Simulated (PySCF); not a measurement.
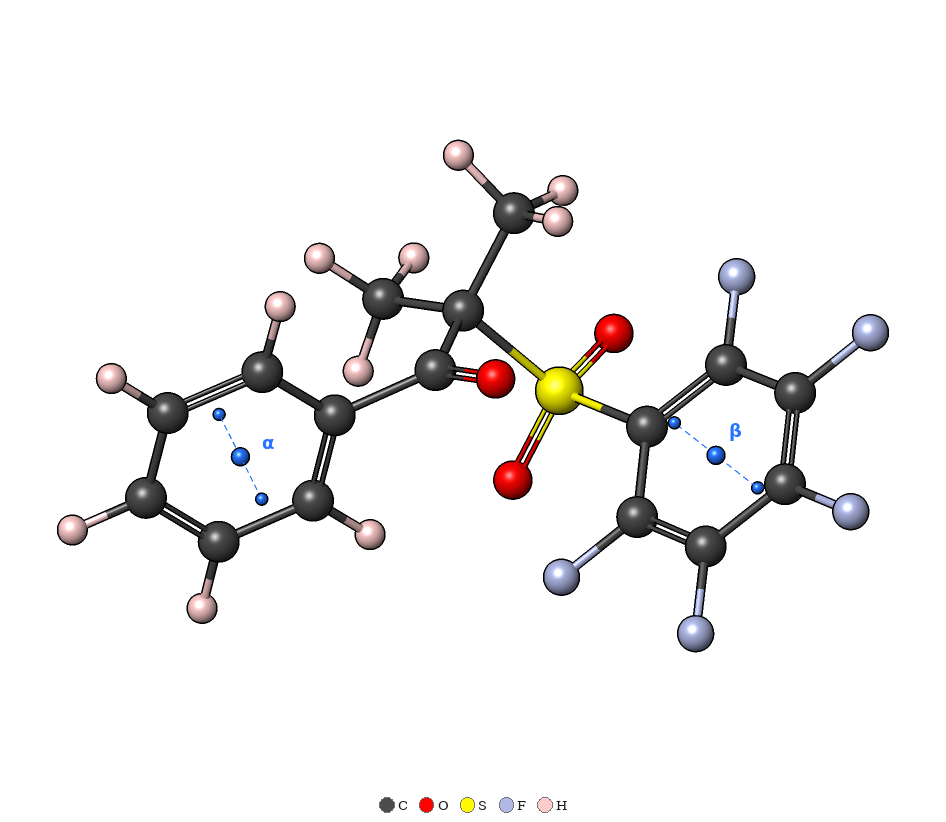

The small points mark where nucleus-independent chemical shifts (NICS) were computed: at the centre of each lettered ring and 1 Å above and below it. Computed geometry: GFN2-xTB optimisation. No frequency run is at hand to confirm it as a minimum. Properties computed with GIAO OPBE/pcSseg-1 NMR shielding, non-relativistic, gas phase (PySCF 2.14.0).

Give NICS(0), NICS(1) and the out-of-plane component NICS(1)zz for each ring (means of the two sides).

| ring | members | NICS(0) | NICS(1) | NICS(1)zz |
| --- | --- | --- | --- | --- |
| α | C6 | −8.8 | −10.9 | −28.1 |
| β | C6 | −15.7 | −10.8 | −21.7 |

Values in ppm.

Question. What do the values say about the ring currents?

Answer. Ring α: diatropic, as in an aromatic ring. Ring β: diatropic, as in an aromatic ring. NICS is one index among several.

Timing: the OPBE/pcSseg-1 NMR shielding run behind this (36 atoms in its input) needed 99 s of wall time on one thread of Intel Xeon Platinum 8259CL, with a peak memory of 0.73 GiB. The host was shared with other jobs, which can slow a run.
